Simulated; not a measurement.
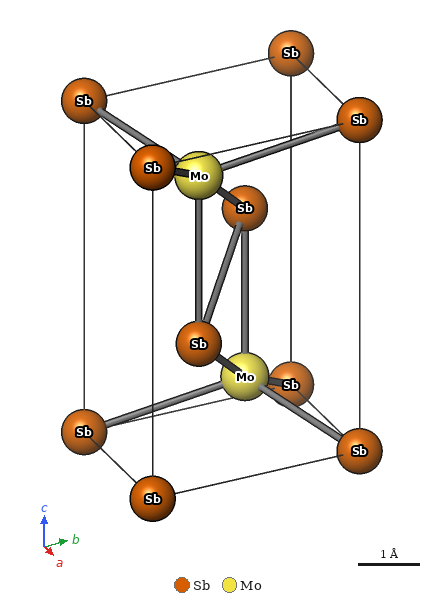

View slightly off an axis, drawn as a ball-and-stick model. The conventional unit cell is outlined; an atom on or near a face, edge or corner is repeated at each equivalent position. Cell: a = 4.72 Å, b = 4.72 Å, c = 5.61 Å, α = 90.00°, β = 90.00°, γ = 120.00°.

The cell started as a structure type filled with these elements by a generator (whether the compound takes this form wasn't checked). Earlier steps of the study, as a rule a relaxation of our own, may have changed the cell and positions, so they can lie some per cent off the listed ones. The program was used for an electronic-structure calculation on it.

**Describe the crystal.**

The stoichiometry is Sb$_{3}$Mo$_{2}$. Space group P-3m1 (No. 164), lattice primitive hexagonal. The cell has 5 atoms, namely 3 Sb, 2 Mo. Counting atoms within bonding range gives coordination numbers of Sb 6 to 8 (mean 7.3) and Mo 8. Not all metal-metal contacts are counted.

Theory: DFT PBE, scalar-relativistic, plane waves, PAW. Numerical settings: cutoff 420 eV, k-points on a 12×12×8 grid, Gaussian smearing of 0.1 eV, no spin polarisation.

**Is it conducting or gapped at this level?**

A metal: bands cross the Fermi level.

**List the Bader charges.**

Sb -0.24 to -0.11 e; Mo +0.23 e.

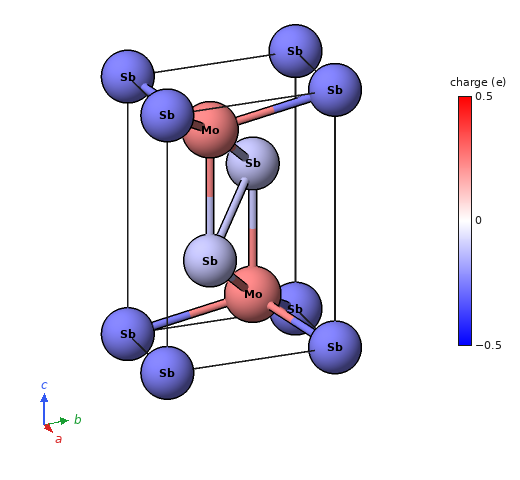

The atoms coloured by those charges. The run's cell of 5 atoms is drawn.

**Do the forces and the stress vanish for this geometry?**

Yes. All forces vanish to within 0.01 eV/Å. The pressure is 0.0 GPa, close to zero.

Timing: the PBE single point behind this (5 atoms in its input) needed 2 min on one thread of AMD EPYC 7B13 (Zen 3), with a peak memory of 0.97 GiB. The command was `dft run input.yaml --threads 1 --pin off --max-ram 2560MiB --backend cpu --events-out ev --progress --plain --runs-dir out`. The host was shared, and the program was a development build.
